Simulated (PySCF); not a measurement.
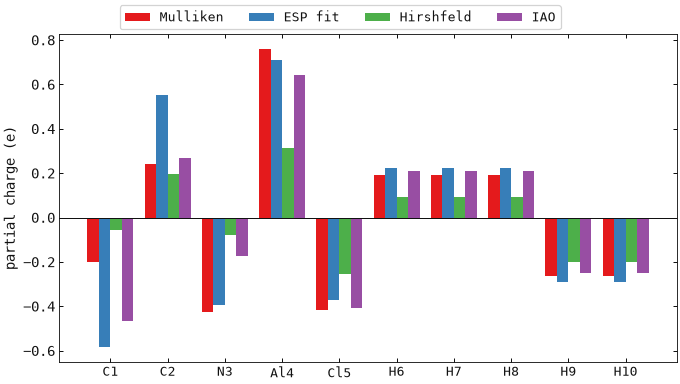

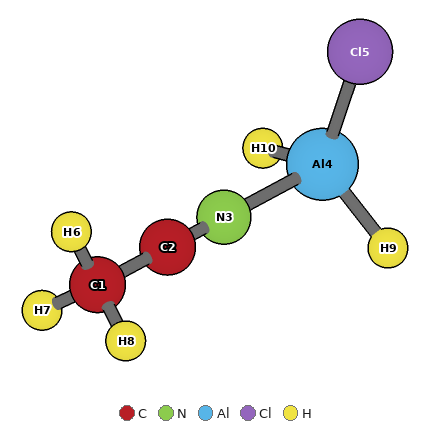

Atomic charges of C₂H₅AlClN, SMILES CC#[N+][AlH2-][Cl], singlet by 4 schemes, PBE0/pcSseg-1 with PySCF 2.14.0, at a GFN2-xTB geometry (no frequency check).

**On which atom do the schemes disagree most?**

On C1: Mulliken −0.20, ESP fit −0.58, Hirshfeld −0.06, IAO −0.46 e.

**Which atom is the most negative in each scheme?**

Mulliken: N3 (−0.43 e); ESP fit: C1 (−0.58 e); Hirshfeld: Cl5 (−0.25 e); IAO: C1 (−0.46 e).

Caveats: the tight-binding geometry is rougher than a DFT one and adds to the error.

The PBE0/pcSseg-1 NMR shielding run behind this (10 atoms in its input) took 13 s (wall time) on one thread of Intel Xeon Platinum 8488C, with a peak memory of 0.59 GiB. The host was shared with other jobs, which can slow a run.
